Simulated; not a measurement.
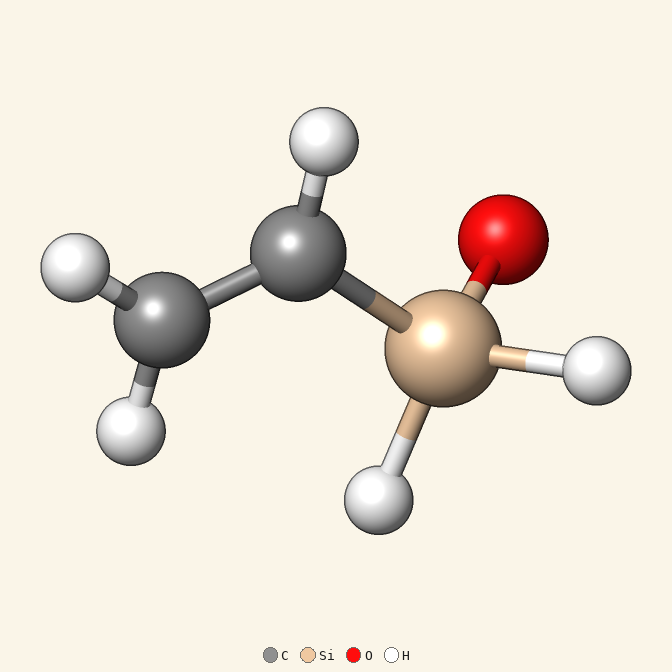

Simulated data, not a measurement (program: the program).

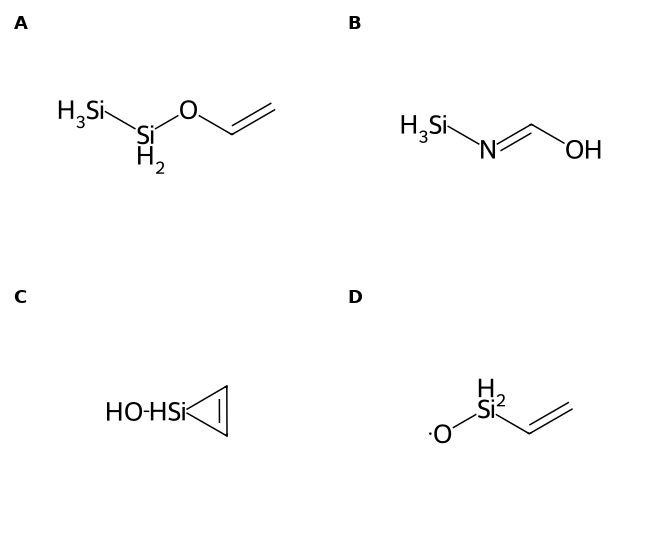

**The first picture shows one of the molecules drawn in the second. Which?**

D, `C=C[SiH2][O]`.

Cost: 4 timed runs behind this (inputs of 8 to 13 atoms) needed 17 s to 1.7 min of wall time each, on 2 to 4 threads of Arm Neoverse V1. The hosts were shared, and the program was a development build.
